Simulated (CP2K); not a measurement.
# C 1s spectrum of cyclohexane

Cyclohexane (C₆H₁₂) as a free molecule: its C 1s excitations, computed by linear-response time-dependent DFT in CP2K (PBE with 45 % exact exchange, aug-cc-pVDZ basis) at a relaxed geometry; the core level is corrected by the GW2X method. Each line is drawn as a Gaussian of 0.4 eV full width. The dashed line marks the ionisation threshold.

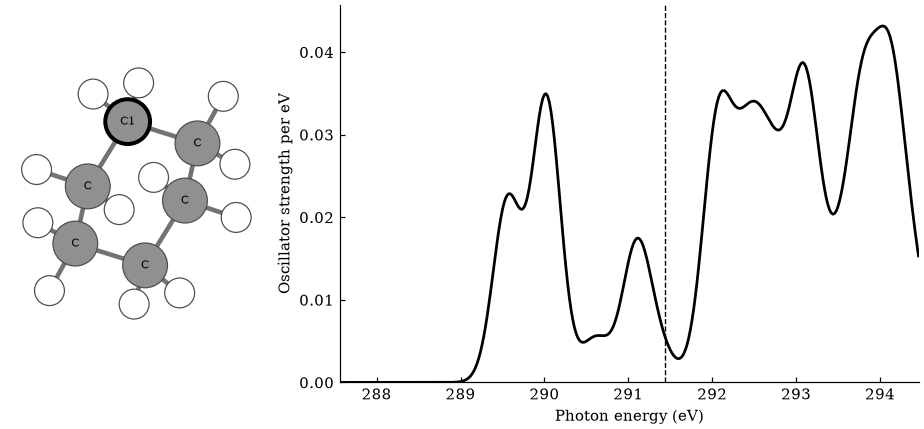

The first maximum lies at 289.6 eV, 1.9 eV below the threshold at 291.4 eV. C1 stands for six atoms with the same bonds; the curves are for one atom. Against measured spectra such C 1s lines come out up to 2.5 eV too high, by how much varies from molecule to molecule. Vibrations aren't included. Above the threshold the continuum is cut into single lines by the finite basis, so their positions mean little.

Run time: 39 s on 2 threads of Arm Neoverse V2, shared host (CP2K, core-level spectrum, PBEh(45%), all-electron, C6H12, 18 atoms, basis aug-cc-pVDZ).
